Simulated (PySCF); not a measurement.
C5H7FN (SMILES C=N[CH]/C=C\CF) (doublet)

```csv
atom,x (Å),y (Å),z (Å)
C,2.3799,0.4492,-0.5405
N,1.1533,0.4353,-0.1801
C,0.6885,0.2928,1.0528
C,-0.6436,-0.0728,1.3191
C,-1.5962,-0.3646,0.3991
C,-1.3809,-0.3440,-1.0699
F,-2.5675,-0.5329,-1.7380
H,2.6077,0.7398,-1.5528
H,3.2060,0.1430,0.1004
H,1.3310,0.5262,1.9029
H,-0.9158,-0.1236,2.3643
H,-2.5957,-0.6191,0.7166
H,-0.7028,-1.1447,-1.3934
H,-0.9646,0.6149,-1.4025
```

Geometry: GFN2-xTB.

The calculation used UKS B3LYP, pcH-1 on C F H N, non-relativistic, mean-field spin-orbit, GIAO (PySCF 2.14.0, density-fitted response routines).

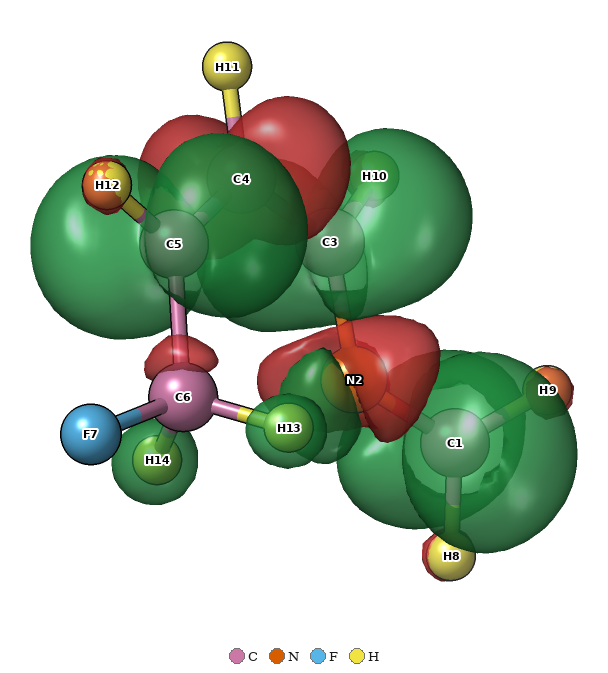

Figure 1. Isosurfaces of the spin density (α minus β) at +0.015 (green) and −0.015 e/Å³ (red), seen at an oblique angle.

**Where is the unpaired spin?**

The unpaired spin (1 electron) lies mostly on C3 (about 0.3), C1 (about 0.3) and C5 (about 0.3), in electrons by Hirshfeld's partition.

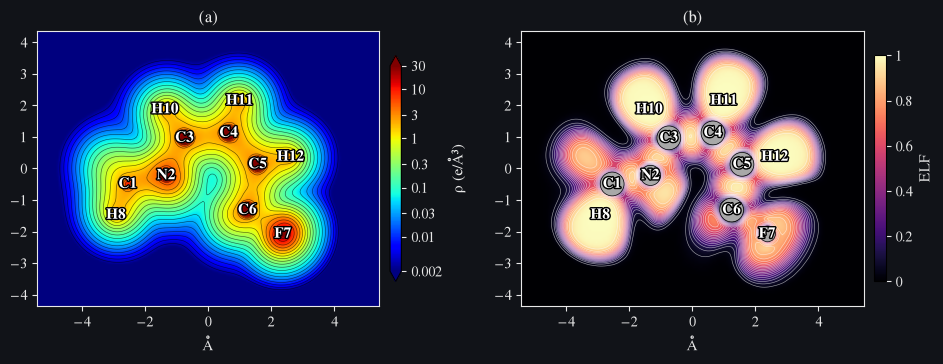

Figure 2. (a) electron density; (b) electron localisation function on the plane of atoms C6, C5 and H12. Grey discs cover the atomic cores in the ELF map.

**Describe what can be read from this map.**

The plane passes through C, N, F and H nuclei.
C–N (1.28 Å): ρ at the midpoint is about 2.7 e/Å³; the ELF peaks at about 0.90 between the atoms (a covalent bond).
C–C (1.36 Å): the density is about 2.2 e/Å³ at the midpoint; the ELF peaks at about 0.95 between the atoms (localised, covalent bonding).
C–F (1.37 Å): ρ at the midpoint is about 2.1 e/Å³, with its minimum of 1.6 e/Å³ about 0.5 Å from C; the ELF peaks at about 0.85 between the atoms; a shared but strongly polarised pair.
C–H (1.08 Å): ρ is about 2.1 e/Å³ halfway; the ELF climbs to about 1 towards the hydrogen, as it does in any bond to H: a covalent bond by its length.
C–N (1.33 Å): ρ at the midpoint is about 2.5 e/Å³; the ELF peaks at about 0.90 between the atoms, as expected for localised, covalent bonding.
The ELF also peaks beside F7, away from the bonds: non-bonding electrons, paired or unpaired.

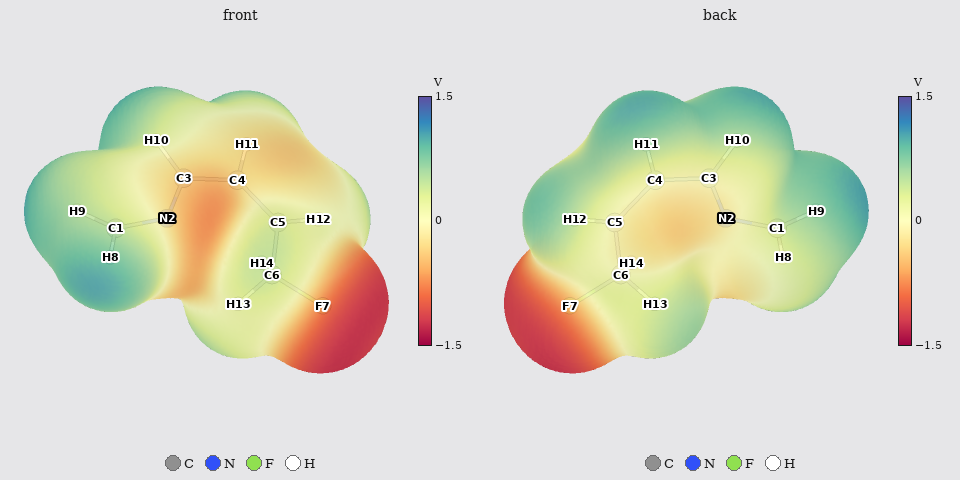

Figure 3. The molecular electrostatic potential painted on the density surface at 0.002 e/bohr³, seen from the front and from behind; the colour scale runs from red (negative) to blue (positive).

**Which sites attract a positive test charge, and which a negative one?**

A positive charge is drawn to the negative regions and a negative charge to the positive ones. The most negative region (about −1.2 V, or −28 kcal/mol for a unit charge) lies over F7, the most positive (about +1.0 V, or +23 kcal/mol for a unit charge) over H8, H9, H10 and H11.

Time and hardware: the PySCF run behind this (14 atoms in its input) took 49 s (wall time) on one thread of Arm Neoverse V1, with a peak memory of 0.97 GiB. The host was shared, so the time is rough.
